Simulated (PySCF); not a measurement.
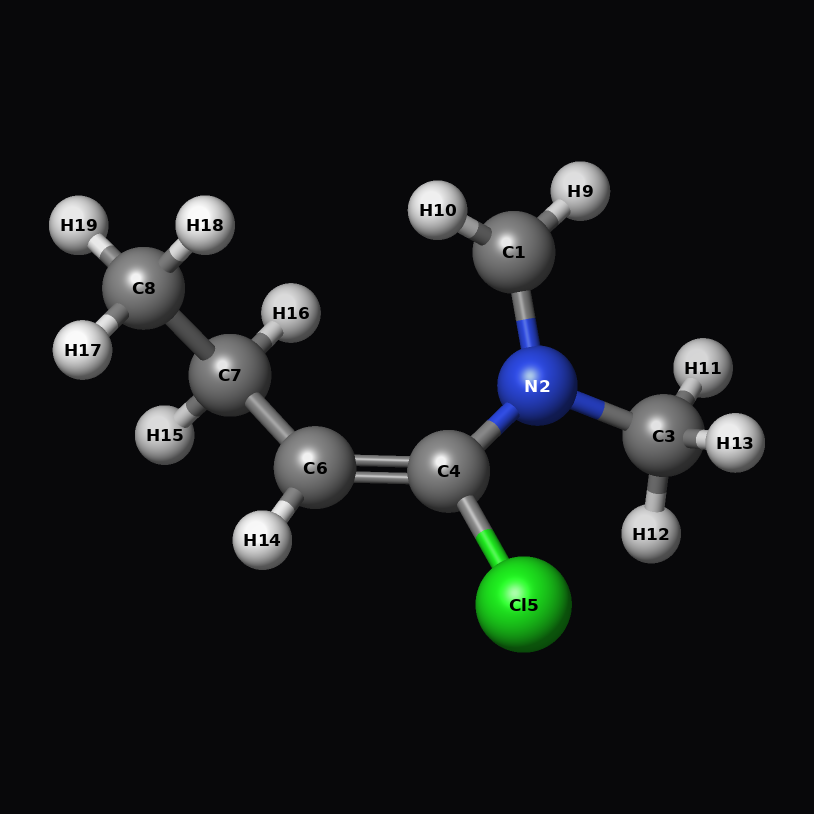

The species is neutral and a spin doublet. The geometry was computed by an optimisation with GFN2-xTB. No frequency run is at hand to confirm it as a minimum. Level of theory: UKS B3LYP, pcH-1 on C Cl H N, non-relativistic (PySCF 2.14.0).

Give the isotropic hyperfine couplings (Fermi-contact term alone) of C1, N2, C3, C4, Cl5, C6, C7, C8, H9, H10, H11, H12, H13, H14, H15, H16, H17, H18, H19.

```tsv
atom	isotope	a_iso (MHz)
C1	13C	65.7
N2	14N	4.1
C3	13C	−0.6
C4	13C	−18.5
Cl5	35Cl	5.3
C6	13C	16.7
C7	13C	−0.3
C8	13C	13.6
H9	1H	−53.7
H10	1H	−48.8
H11	1H	5.4
H12	1H	0.8
H13	1H	19.4
H14	1H	−8.5
H15	1H	6.0
H16	1H	0.9
H17	1H	−0.6
H18	1H	−0.6
H19	1H	1.5
```

Run time: the PySCF run behind this (19 atoms in its input) took 3 min on one thread of Arm Neoverse V1, with a peak memory of 1.1 GiB. The host was shared with other jobs.
